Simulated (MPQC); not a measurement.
# C2H3 (SMILES [CH]=C): a first try and a second

Aim: the energy of C2H3 at ZAPT2/pc-0.

The calculation is run with MPQC 2.3.1.

3 further runs of the same task are left out: 3 set aside as unsound or not needed.

### Step 1. Starting point

C2H3: 5 atoms, total charge 0, spin state doublet. As SMILES, `[CH]=C`. Geometry: relaxed at GFN2-xTB.

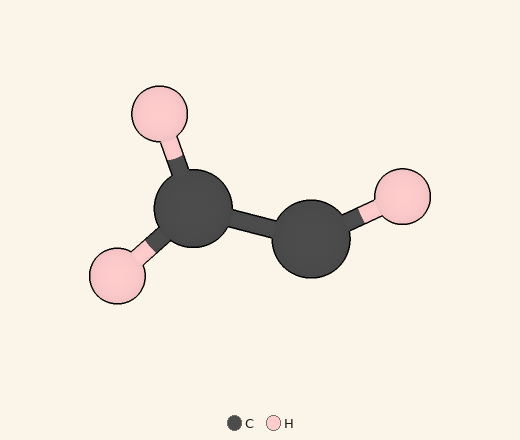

The structure, seen from a chosen angle (carbon dark grey, hydrogen pink).

### Step 2. First attempt

input.in

```
molecule<Molecule>: (
   symmetry = c1
   unit = angstrom
   { atoms geometry } = {
      C  [ 0.488520    -0.426400     0.565940 ]
      C  [ -0.135750     0.376760    -0.223760 ]
      H  [ 0.488770    -1.456780     0.834720 ]
      H  [ -0.941450     0.075310    -0.899950 ]
      H  [ 0.099910     1.431120    -0.276960 ]
   }
)
basis<GaussianBasisSet>: (
   name = "pc-0"
   molecule = $:molecule
)
mpqc: (
   checkpoint = no
   savestate = no
   restart = no
   do_energy = yes
   do_gradient = no
   optimize = no
   mole<MBPT2>: (
      molecule = $:molecule
      basis = $:basis
      memory = 1000000000
      method = zapt
      nfzc = 2
      reference<CLHF>: (
         molecule = $:molecule
         basis = $:basis
         total_charge = 0
         memory = 1000000000
         print_evals = yes
         maxiter = 50
         guess_wavefunction<CLHF>: (
            molecule = $:molecule
            total_charge = 0
            memory = 1000000000
            value_accuracy = 1e-3
            basis<GaussianBasisSet>: (
               name = "MINI (Huzinaga)"
               molecule = $:molecule
            )
         )
      )
   )
)
```

Run with:

```bash
$ mpqc input.in > input.out
```

What it wrote:

```text
MPQC: Massively Parallel Quantum Chemistry
[...]
      CLSCF::init: Warning, there's a leftover electron.
        total_charge = 0
[...]
      CLSCF::init: total charge = 1
[...]
      nbasis = 13
  CLSCF::init: Warning, there's a leftover electron.
    total_charge = 0
[...]
      iter     1 energy =  -76.2049876101 delta = 3.99022e-01
[...]
  LUMO is     8   A =  -0.284594
  total scf energy =  -76.8274136044
[...]
  MP2 correlation energy [au]:         -0.146044996756
  MP2 energy [au]:                    -76.973458601175
[...]
Value of the MolecularEnergy:  -76.9734586012
[...]
        symmetry = c1
[...]
```

Run time: 0.88 s. Hardware: 1 thread of Intel Xeon at 2.50GHz (Skylake/Cascade Lake), shared host; peak memory 0.29 GiB.

### Step 3. Reading the log

The run finished; that doesn't make the result usable.

Cause: the electron count doesn't fit the spin or reference typed: an even count needs an odd multiplicity, an odd count an even one. To mend it: reference ROHF in place of restricted closed shell.

### Step 4. The mended input

job.in

```
molecule<Molecule>: (
    symmetry = c1
    unit = angstrom
    { atoms geometry } = {
        C  [ 0.488520 -0.426400 0.565940 ]
        C  [ -0.135750 0.376760 -0.223760 ]
        H  [ 0.488770 -1.456780 0.834720 ]
        H  [ -0.941450 0.075310 -0.899950 ]
        H  [ 0.099910 1.431120 -0.276960 ]
    }
)
basis<GaussianBasisSet>: (
    name = "pc-0"
    molecule = $:molecule
)
mpqc: (
    checkpoint = no
    savestate = no
    restart = no
    do_energy = yes
    do_gradient = no
    optimize = no
    mole<MBPT2>: (
        molecule = $:molecule
        basis = $:basis
        memory = 1000000000
        method = zapt
        nfzc = 2
        reference<HSOSHF>: (
            molecule = $:molecule
            basis = $:basis
            total_charge = 0
            multiplicity = 2
            memory = 1000000000
            print_evals = yes
            maxiter = 80
            guess_wavefunction<HSOSHF>: (
                molecule = $:molecule
                total_charge = 0
                multiplicity = 2
                memory = 1000000000
                value_accuracy = 1e-3
                basis<GaussianBasisSet>: (
                    name = "MINI (Huzinaga)"
                    molecule = $:molecule
                )
            )
        )
    )
)
```

Run with:

```bash
$ mpqc -o job.out job.in
```

What it wrote:

```text
MPQC: Massively Parallel Quantum Chemistry
[...]
      HSOSSCF::init: total charge = 0
[...]
   npass  rest  nbasis  nshell  nfuncmax  ndocc  nsocc  nvir  nfzc  nfzv
[...]
      iter     1 energy =  -76.5918960372 delta = 4.21599e-01
[...]
  LUMO is     9   A =   0.178000
  total scf energy =  -77.1681947037
[...]
Value of the MolecularEnergy:  -77.3131090491
[...]
        symmetry = c1
[...]
```

It took 0.82 s on 1 thread of Intel Xeon at 2.50GHz (Skylake/Cascade Lake), shared host; peak memory 0.29 GiB.

### Step 5. Results

At ZAPT2/pc-0:

| quantity | value |
| --- | --- |
| total energy | -77.31311 Eh |
| correlation energy (2 core orbitals frozen) | -144.9 mEh |
